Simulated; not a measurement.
## Geometry relaxation of GeH$_{4}$Cl$_{2}$

System: GeH$_{4}$Cl$_{2}$.
Method: RHF/def2-SVP.

The input holds or restrains some coordinates. It belongs to a series of runs on one base structure; here: pulled along the bonds that form and break, towards end A.

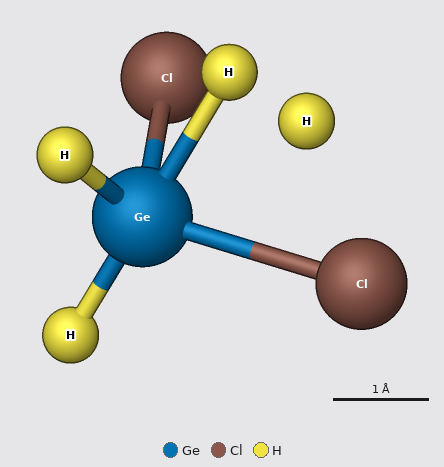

Figure 1. The input geometry (ball-and-stick view, seen at a tilt). Sticks mark near contacts.

Key numbers

| quantity | value |
| --- | --- |
| outcome | converged under the restraints of the input |
| total energy | −81530.2674 eV |
| mean-field energy | −81530.2674 eV |
| largest force (length of the vector) at the end, held atoms and coordinates included | 1.549 eV/Å |
| hardware | 1 thread of Arm Neoverse V1, 24 GiB of memory available, shared host |
| wall time | 20 s |
| peak memory | 0.17 GiB |

Input file
```yaml
crystal:
  periodic: [false, false, false]
  atoms:
    - { symbol: Ge, position_ang: [0.0, 0.0, 0.0] }
    - { symbol: Cl, position_ang: [0.0, 0.0, 2.57] }
    - { symbol: Cl, position_ang: [2.0935, 0.0, -0.7393] }
    - { symbol: H, position_ang: [-0.73, 1.2648, -0.5162] }
    - { symbol: H, position_ang: [-0.73, -1.2648, -0.5162] }
    - { symbol: H, position_ang: [0.9702, 1.4632, 0.5833] }
    - { symbol: H, position_ang: [0.8274, 1.2477, 1.5533] }
basis:
  gaussian: { orbitals: def2-SVP }
hamiltonian:
  xc: hf
relax:
  f_tol: 0.15
  max_steps: 25
  restrain:
    - { distance: [0, 5], at: 2.75, k: 30.0 }
    - { distance: [6, 1], at: 2.57, k: 30.0 }
    - { distance: [0, 1], at: 2.22, k: 30.0 }
    - { distance: [6, 5], at: 0.66, k: 30.0 }
output:
  orbitals: {}
```

Command:
```bash
dft run input.yaml --threads 1 --pin off --max-ram 2048MiB --backend cpu --events-out ev --progress --plain --runs-dir out
```

What the program printed
```
The last accepted step is kept in [file] (removed where the run ends without a failure and the disk answers)
Engine: dft, aarch64-unknown-linux-gnu
Functional definition: HF
  exchange = exact_x
  correlation = 0
899 factors; integrals over basis functions are off by at most 3.6e-4 eV
mean field evaluation 1: about -81525.2874 eV, gradient 2.1e1 eV
mean field evaluation 2: about -81525.3257 eV, gradient 2.1e1 eV
mean field evaluation 4: about -81526.9215 eV, gradient 2.1e0 eV
mean field evaluation 8: about -81526.9432 eV, gradient 7.0e-4 eV
mean field -81526.94319636 eV, -2996.0599015193 hartree, gradient 2.7e-5 eV, S^2 0.000000; 0 other end points of the search recorded, 0 dependent functions left out
the calculation of the forces begins
reference -81526.94319636 eV, -2996.0599015193 hartree; 35, 35 occupied and 53, 53 virtual orbitals, 899 factors
relax step   1: F+E_penalty+E_count = -81526.94319636 eV  Δ(F+E_penalty+E_count) = +0.000e0 eV  max|allowed force component| = 4.538e0 eV/Å  E_restraint = 24.43199144 eV  max|allowed force component, restraints' pulls added| = 2.703e1 eV/Å  Δτ_max = 0.0000 Å  (34 SCF iters, accepted)
  distance Ge 0 - H 5 = 1.8500 Å
  distance H 6 - Cl 1 = 1.8097 Å
  distance Ge 0 - Cl 1 = 2.5700 Å
  distance H 6 - H 5 = 1.0039 Å
these checks for a lower state are left out or cut short: starts, cluster_reference, orbital_swaps, neighbouring_geometries, increment
899 factors; integrals over basis functions are off by at most 4.3e-4 eV
mean field evaluation 16: about -81528.2898 eV, gradient 2.2e-4 eV
mean field -81528.28977055 eV, -2996.1093872079 hartree, gradient 4.0e-5 eV, S^2 0.000000; 0 other end points of the search recorded, 0 dependent functions left out
[... from here on the field's lines of each further geometry are left out, up to the last ...]
relax step   2: F+E_penalty+E_count = -81528.28977055 eV  Δ(F+E_penalty+E_count) = -1.347e0 eV  max|allowed force component| = 2.445e0 eV/Å  E_restraint = 10.66013361 eV  max|allowed force component, restraints' pulls added| = 1.401e1 eV/Å  Δτ_max = 0.1948 Å  (40 SCF iters, accepted)
relax step   3: F+E_penalty+E_count = -81528.83880815 eV  Δ(F+E_penalty+E_count) = -5.490e-1 eV  max|allowed force component| = 3.903e0 eV/Å  E_restraint = 2.57637108 eV  max|allowed force component, restraints' pulls added| = 9.284e0 eV/Å  Δτ_max = 0.1929 Å  (32 SCF iters, accepted)
relax step   4: F+E_penalty+E_count = -81529.58418093 eV  Δ(F+E_penalty+E_count) = -7.454e-1 eV  max|allowed force component| = 3.551e0 eV/Å  E_restraint = 0.20469975 eV  max|allowed force component, restraints' pulls added| = 4.410e0 eV/Å  Δτ_max = 0.1950 Å  (32 SCF iters, accepted)
relax step   5: F+E_penalty+E_count = -81530.17138509 eV  Δ(F+E_penalty+E_count) = -5.872e-1 eV  max|allowed force component| = 2.528e0 eV/Å  E_restraint = 0.02982029 eV  max|allowed force component, restraints' pulls added| = 2.085e0 eV/Å  Δτ_max = 0.1945 Å  (31 SCF iters, accepted)
relax step   6: F+E_penalty+E_count = -81530.25965057 eV  Δ(F+E_penalty+E_count) = -8.827e-2 eV  max|allowed force component| = 1.204e0 eV/Å  E_restraint = 0.05103916 eV  max|allowed force component, restraints' pulls added| = 1.436e-1 eV/Å  Δτ_max = 0.1627 Å  (31 SCF iters, accepted)
relax step   7: F+E_penalty+E_count = -81530.26558902 eV  Δ(F+E_penalty+E_count) = -5.938e-3 eV  max|allowed force component| = 1.097e0 eV/Å  E_restraint = 0.19961343 eV  max|allowed force component, restraints' pulls added| = 4.115e0 eV/Å  Δτ_max = 0.1819 Å  (30 SCF iters, rejected (line search))
relax step   8: F+E_penalty+E_count = -81530.27804025 eV  Δ(F+E_penalty+E_count) = -1.839e-2 eV  max|allowed force component| = 7.531e-1 eV/Å  E_restraint = 0.06955141 eV  max|allowed force component, restraints' pulls added| = 9.812e-1 eV/Å  Δτ_max = 0.0892 Å  (33 SCF iters, rejected (line search))
relax step   9: F+E_penalty+E_count = -81530.27091450 eV  Δ(F+E_penalty+E_count) = -1.126e-2 eV  max|allowed force component| = 1.106e0 eV/Å  E_restraint = 0.05566198 eV  max|allowed force component, restraints' pulls added| = 3.472e-1 eV/Å  Δτ_max = 0.0438 Å  (33 SCF iters, accepted)
the calculation of the forces begins
reference -81530.26737503 eV, -2996.1820628323 hartree; 35, 35 occupied and 53, 53 virtual orbitals, 899 factors
relax step  10: F+E_penalty+E_count = -81530.26737503 eV  Δ(F+E_penalty+E_count) = +3.539e-3 eV  max|allowed force component| = 1.328e0 eV/Å  E_restraint = 0.04868306 eV  max|allowed force component, restraints' pulls added| = 1.855e-2 eV/Å  Δτ_max = 0.0578 Å  (33 SCF iters, accepted)
```

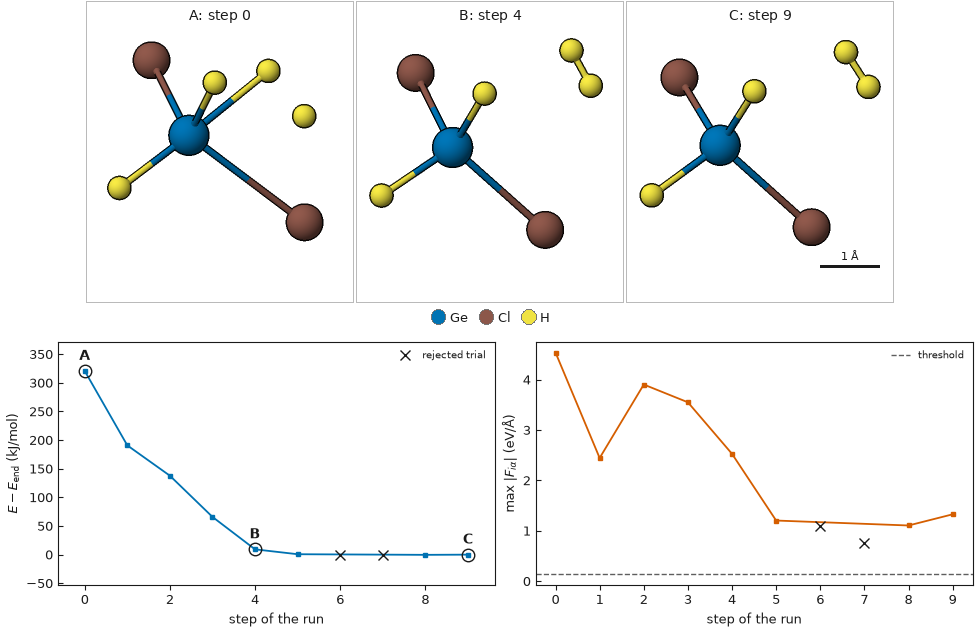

Figure 2. Frames of the restrained relaxation (ball-and-stick view, seen at a tilt) above the curves, on which the letters mark them (the first geometry is step 0 here and step 1 in the log).

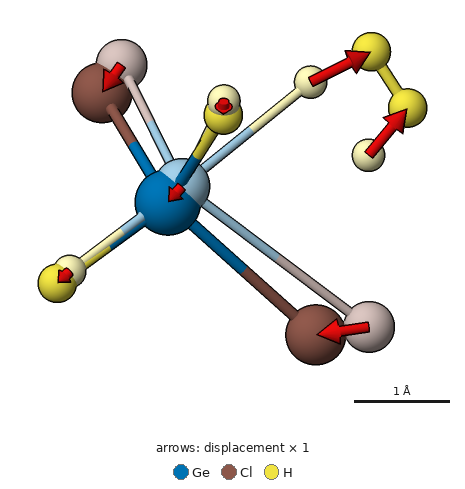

Figure 3. Start (faint) and end (solid) with the displacements as red arrows, at true length (ball-and-stick view, seen at a tilt). The two geometries are laid on each other by the best rigid fit. The energy falls by 320.7 kJ/mol in 9 geometry steps. Largest force component: 4.5 eV/Å at the start, 1.3 eV/Å at the end. The line search rejected the trial steps at points 6, 7 (counted from 0) and went back. H6 moves most after the best rigid fit: 0.72 Å. Largest moves by element: H 0.72 Å, Cl 0.57 Å, Ge 0.23 Å. Distances before and after: Ge1–H6 1.850 → 2.762 Å, Ge1–Cl2 2.570 → 2.198 Å, H6–H7 1.004 → 0.710 Å, Ge1–Cl3 2.220 → 2.150 Å. New bonds form: H6–H7 (1.00 → 0.71 Å). Among the angles that change: H4–Ge1–H5 109.5° → 114.6°, Cl2–Ge1–H5 109.5° → 106.5°. (Atoms are counted from 1 in the order of the input.)

```
  distance Ge 0 - H 5 = 2.7624 Å
  distance H 6 - Cl 1 = 2.5797 Å
  distance Ge 0 - Cl 1 = 2.1977 Å
  distance H 6 - H 5 = 0.7100 Å
899 factors; integrals over basis functions are off by at most 4.6e-4 eV
mean field -81530.26737503 eV, -2996.1820628323 hartree, gradient 2.4e-5 eV, S^2 0.000000; 1 other end points of the search recorded, 0 dependent functions left out
the calculation of the forces begins
reference -81530.26737503 eV, -2996.1820628323 hartree; 35, 35 occupied and 53, 53 virtual orbitals, 899 factors
Total energy: -81530.26737503 eV, -2996.1820628323 hartree
Atom 0 at    -0.090195    -0.210286    -0.008978 Å, force    -0.181616    -0.371335     0.529156 eV/Å
Atom 1 at    -0.076199    -0.368213     2.182960 Å, force    -0.126557    -0.203932    -0.592266 eV/Å
Atom 2 at     1.924833    -0.371200    -0.741552 Å, force     0.000112     0.007140     0.002229 eV/Å
Atom 3 at    -0.677683     1.128746    -0.404579 Å, force     0.011046     0.002535     0.003062 eV/Å
Atom 4 at    -0.859928    -1.414997    -0.523674 Å, force    -0.002061    -0.002049     0.003448 eV/Å
Atom 5 at     1.193541     2.066732     0.884460 Å, force     0.540282     0.697326    -1.273466 eV/Å
Atom 6 at     1.016730     1.880119     1.546264 Å, force    -0.241207    -0.129685     1.327837 eV/Å
Dipole moment:    -0.363038     0.085807    -0.296411 e Å
```

Trajectory as extended XYZ (Å, eV, eV/Å), 10 frames, from step=1 to step=10
```
7
Properties=species:S:1:pos:R:3:forces:R:3 step=1 energy=-81526.94320
Ge    0.0000    0.0000    0.0000    0.2885   0.4552   0.5812
Cl    0.0000    0.0000    2.5700   -0.8306  -1.2769  -1.3791
Cl    2.0935    0.0000   -0.7393   -0.7069  -1.0014  -0.3488
H    -0.7300    1.2648   -0.5162   -0.1009  -0.6467   0.1862
H    -0.7300   -1.2648   -0.5162    0.4286   0.0248   0.6664
H     0.9702    1.4632    0.5833    0.1145   0.8663   4.5379
H     0.8274    1.2477    1.5533    0.8068   1.5788  -4.2438
7
Properties=species:S:1:pos:R:3:forces:R:3 step=2 energy=-81528.28977
Ge   -0.0688   -0.1025    0.0347    1.4105   2.4322   1.2278
Cl   -0.0673   -0.1018    2.5467   -0.6750  -1.0926  -2.4455
Cl    2.0772   -0.0107   -0.7389   -1.5633  -0.8176   0.2728
H    -0.7282    1.2506   -0.5113    0.3392  -1.2936   0.7109
H    -0.7340   -1.2782   -0.5147   -0.4605  -1.4366  -0.0776
H     1.0551    1.5974    0.6961    0.2082   0.6706   1.7810
H     0.8970    1.3562    1.4223    0.7409   1.5376  -1.4694
7
Properties=species:S:1:pos:R:3:forces:R:3 step=3 energy=-81528.83881
Ge   -0.1366   -0.1980    0.0921    2.2003   3.9034   1.0593
Cl   -0.1488   -0.2277    2.4667   -0.3057  -0.5610  -2.5608
Cl    2.0363   -0.0239   -0.7240   -1.7858  -0.8783   0.5529
H    -0.7161    1.2181   -0.4894    0.3116  -1.6879   0.9920
H    -0.7525   -1.3212   -0.5245   -0.9190  -2.1687  -0.5388
H     1.1556    1.7518    0.7530    1.0210   1.7465  -2.5835
H     0.9931    1.5117    1.3610   -0.5224  -0.3539   3.0789
7
Properties=species:S:1:pos:R:3:forces:R:3 step=4 energy=-81529.58418
Ge   -0.1626   -0.2144    0.1078    1.7217   2.0435  -0.0072
Cl   -0.2042   -0.3166    2.3515   -0.1152  -0.2521  -1.5702
Cl    1.9804   -0.0679   -0.7062   -1.4964  -0.7065   0.5571
H    -0.7158    1.1538   -0.4457    0.0318  -0.9522   0.7102
H    -0.7770   -1.3851   -0.5299   -0.4267  -1.0723  -0.1204
H     1.2572    1.9125    0.7965    1.3192   2.0118  -3.1204
H     1.0531    1.6286    1.3609   -1.0344  -1.0722   3.5509
7
Properties=species:S:1:pos:R:3:forces:R:3 step=5 energy=-81530.17138
Ge   -0.1342   -0.2016    0.0293    0.4665  -0.0726   0.1787
Cl   -0.1944   -0.3414    2.2186   -0.0333  -0.1820  -0.6354
Cl    1.9268   -0.2080   -0.7162   -0.5463  -0.1654   0.2184
H    -0.7624    1.1121   -0.3990   -0.0343  -0.0590   0.0696
H    -0.7881   -1.4470   -0.5225   -0.0955  -0.1310   0.0015
H     1.3033    2.0075    0.8577    1.0365   1.1568  -2.3608
H     1.0801    1.7893    1.4669   -0.7935  -0.5468   2.5279
7
Properties=species:S:1:pos:R:3:forces:R:3 step=6 energy=-81530.25965
Ge   -0.1129   -0.2030   -0.0157   -0.0805  -0.4203   0.6915
Cl   -0.0653   -0.3661    2.1755   -0.2334  -0.2230  -0.5551
Cl    1.9164   -0.3359   -0.7014    0.0806   0.0010  -0.1378
H    -0.7140    1.1341   -0.3898   -0.0187   0.0050  -0.0509
H    -0.8441   -1.4296   -0.5344   -0.0475   0.0408  -0.0092
H     1.2758    2.0090    0.8823    0.7383   0.5391  -1.1428
H     0.9751    1.9025    1.5183   -0.4389   0.0576   1.2043
7
Properties=species:S:1:pos:R:3:forces:R:3 step=7 energy=-81530.26559 accepted=F
Ge   -0.1131   -0.2082   -0.0028    0.0735  -0.3076   0.5156
Cl   -0.1277   -0.3548    2.1930   -0.1206  -0.2077  -0.6494
Cl    1.9258   -0.3145   -0.7091   -0.1564  -0.0461   0.0334
H    -0.7151    1.1207   -0.4105   -0.0204  -0.0061   0.0100
H    -0.8311   -1.4347   -0.5324   -0.0529  -0.0286   0.0056
H     1.1651    2.0919    0.8392    0.1386  -0.0750   1.0969
H     1.1272    1.8106    1.5575    0.1382   0.6711  -1.0120
7
Properties=species:S:1:pos:R:3:forces:R:3 step=8 energy=-81530.27804 accepted=F
Ge   -0.1105   -0.2072   -0.0071    0.0042  -0.3272   0.5669
Cl   -0.0991   -0.3597    2.1866   -0.1596  -0.2134  -0.6091
Cl    1.9229   -0.3241   -0.7118   -0.0746  -0.0259  -0.0210
H    -0.7120    1.1255   -0.4022   -0.0124  -0.0063  -0.0066
H    -0.8395   -1.4303   -0.5316   -0.0433  -0.0137  -0.0011
H     1.2204    2.0504    0.8629    0.3720   0.5400  -0.6823
H     1.0489    1.8564    1.5381   -0.0864   0.0466   0.7531
7
Properties=species:S:1:pos:R:3:forces:R:3 step=9 energy=-81530.27092
Ge   -0.1049   -0.2078   -0.0113   -0.0951  -0.3677   0.6051
Cl   -0.0813   -0.3631    2.1812   -0.1734  -0.2201  -0.5847
Cl    1.9224   -0.3379   -0.7169   -0.0054  -0.0110  -0.0550
H    -0.7066    1.1264   -0.3983   -0.0020   0.0105  -0.0235
H    -0.8486   -1.4260   -0.5308   -0.0180   0.0051  -0.0018
H     1.2411    2.0349    0.8761    0.5677   0.5828  -1.0463
H     1.0091    1.8845    1.5350   -0.2738   0.0005   1.1061
7
Properties=species:S:1:pos:R:3:forces:R:3 step=10 energy=-81530.26737
Ge   -0.0902   -0.2103   -0.0090   -0.1816  -0.3713   0.5292
Cl   -0.0762   -0.3682    2.1830   -0.1266  -0.2039  -0.5923
Cl    1.9248   -0.3712   -0.7416    0.0001   0.0071   0.0022
H    -0.6777    1.1287   -0.4046    0.0110   0.0025   0.0031
H    -0.8599   -1.4150   -0.5237   -0.0021  -0.0020   0.0034
H     1.1935    2.0667    0.8845    0.5403   0.6973  -1.2735
H     1.0167    1.8801    1.5463   -0.2412  -0.1297   1.3278
```

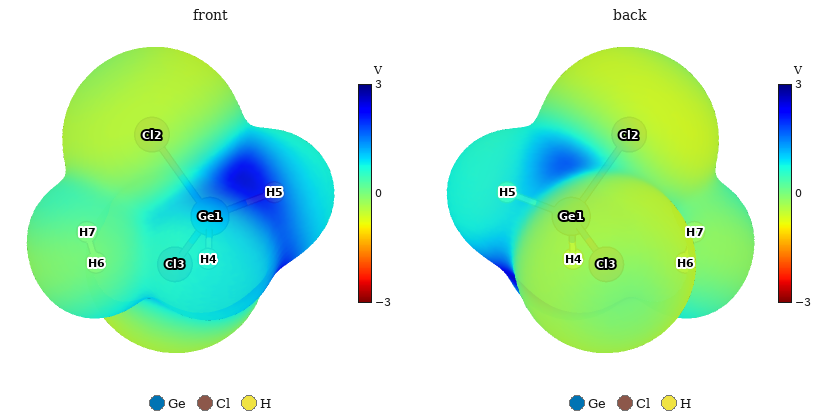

Figure 4. The electrostatic potential painted on the density surface at 0.002 e/bohr³, seen at a tilt and from behind; the colour scale runs from red (negative) to blue (positive).

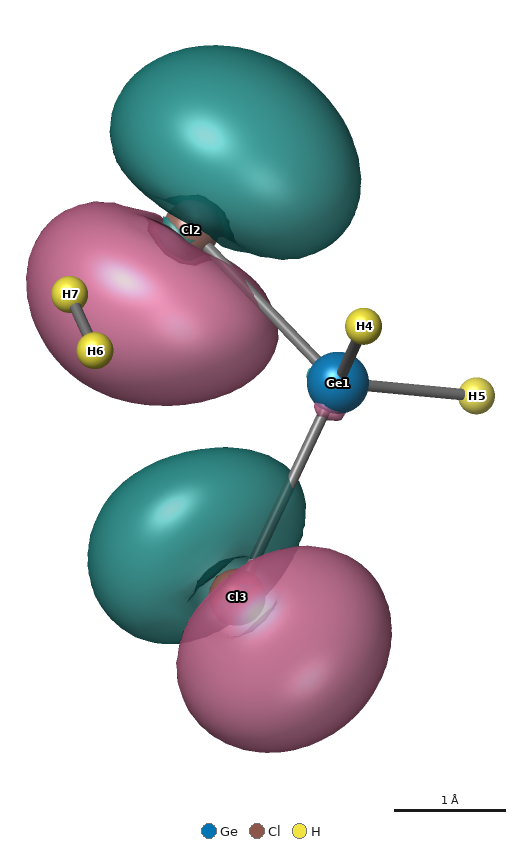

Figure 5. One frontier orbital at ±0.1 Å⁻³ᐟ² (teal and pink are the two phases), seen at a tilt. The HOMO−1, at −12.39 eV.

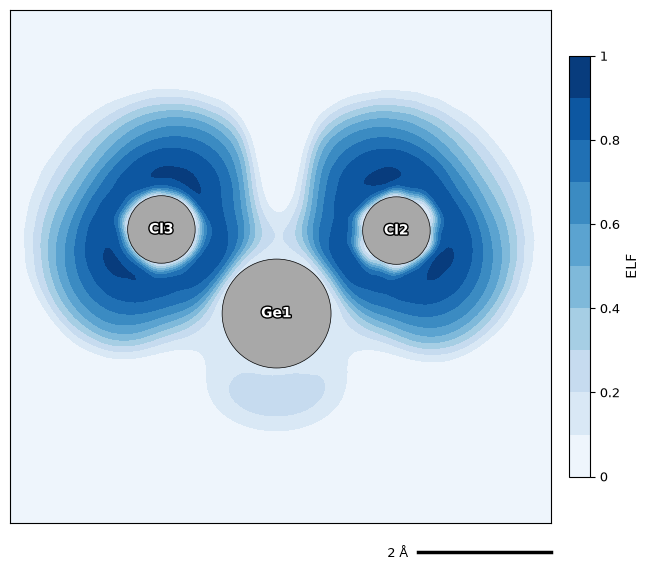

Figure 6. ELF on the plane of atoms Cl2, Ge1 and Cl3. Grey discs, where drawn, cover atomic cores. Ge–Cl (2.15 Å): the ELF peaks at about 0.85 in the valence shell of Cl, 0.8 Å from its nucleus, and is about 0.70 at the midpoint. Ge–Cl (2.20 Å): the ELF peaks at about 0.90 in the valence shell of Cl, 0.9 Å from its nucleus, and is about 0.70 at the midpoint.
